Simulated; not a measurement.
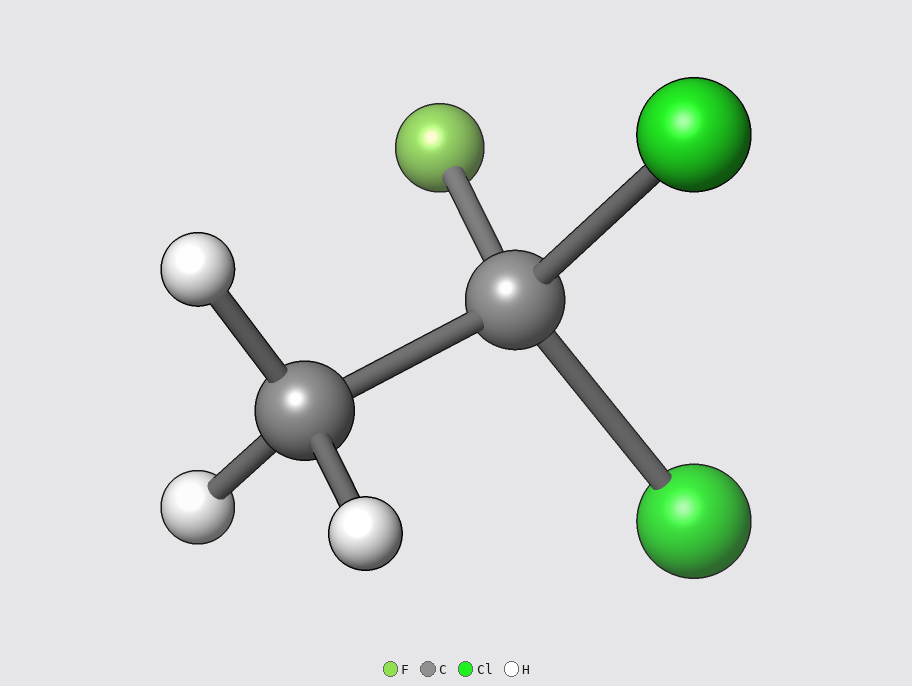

Ball-and-stick drawing of a structure. Every bond is drawn as one stick, whatever its order.

Identify the structure.

Formula C₂H₃Cl₂F. This geometry has Cs symmetry. Coordination: 2 C tetrahedral.

More results for the same structure follow; atom numbers are the same in all pictures, views and colours differ. The geometry was computed by an optimisation with PBE0-D4/def2-TZVP.

### Shape

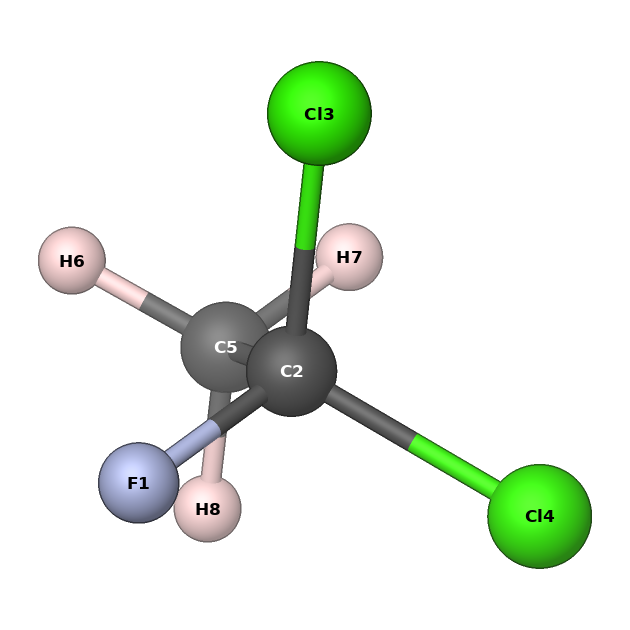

C5 lies behind C2. The molecule seen a little off the C2–C5 bond, C2 in front. Depth is shown by fading: the farther an atom, the more it takes the colour of the background.

What is the torsion angle Cl3–C2–C5–H6? The sign is positive where the front bond must turn clockwise to cover the back bond.

Answer. −59°, synclinal (gauche). The bonds about C2–C5 are staggered.

### Charges

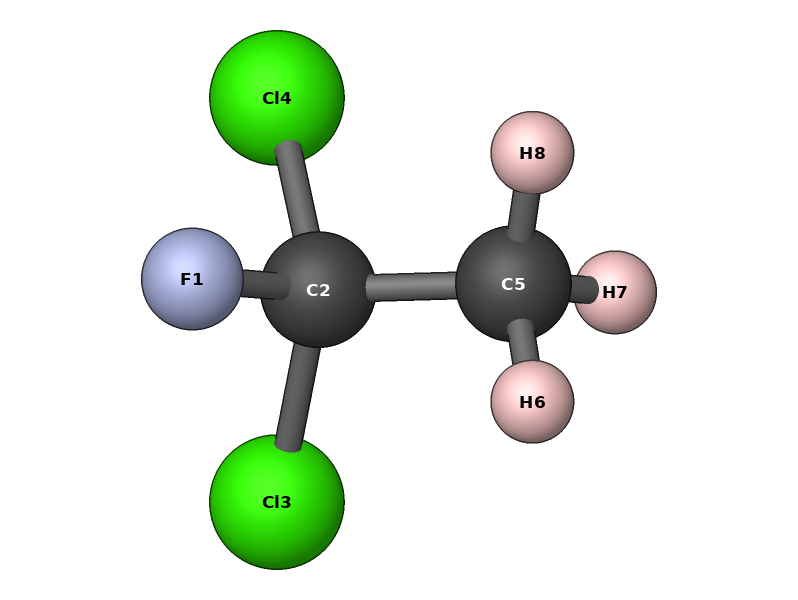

The questions are on Mulliken charges. Properties computed with RKS PBE0-D4/def2-TZVP.

Give the Mulliken charges atom by atom.

```
atom  value (e)
  F1      −0.14
  C2       0.25
 Cl3      −0.09
 Cl4      −0.09
  C5      −0.36
  H6       0.14
  H7       0.15
  H8       0.14
```

### Electronic properties

Properties computed with RKS PBE0-D4/def2-TZVP.

What does the calculation give?

- dipole moment: 2.00 D
- harmonic zero-point energy: 128.8 kJ/mol
- dispersion correction: −15.6 kJ/mol

### Vibrations

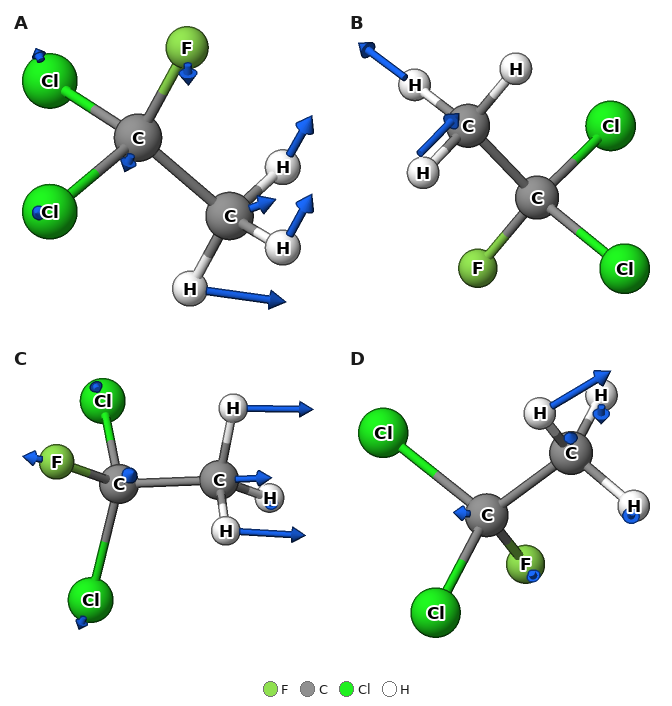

4 normal modes of one molecule or complex, as arrows. Harmonic vibrations computed with RKS PBE0-D4/def2-TZVP at a stationary point of the same level.

Match the panels to the wavenumbers 377 cm⁻¹, 599 cm⁻¹, 948 cm⁻¹, 3163 cm⁻¹.

Answer. A: 377 cm⁻¹
B: 3163 cm⁻¹, out-of-phase stretching of 2 C–H bonds
C: 599 cm⁻¹
D: 948 cm⁻¹

Mulliken values depend strongly on the basis set and can even reverse the polarity of a bond.

Wall times with 8 atoms in the input: PBE0-D4/def2-TZVP, 47 s; PBE0-D4/def2-TZVP vibrational analysis, 89 s. They ran on 4 threads (processor not recorded). The times give a sense of scale, and aren't a controlled comparison. The program was a development build.
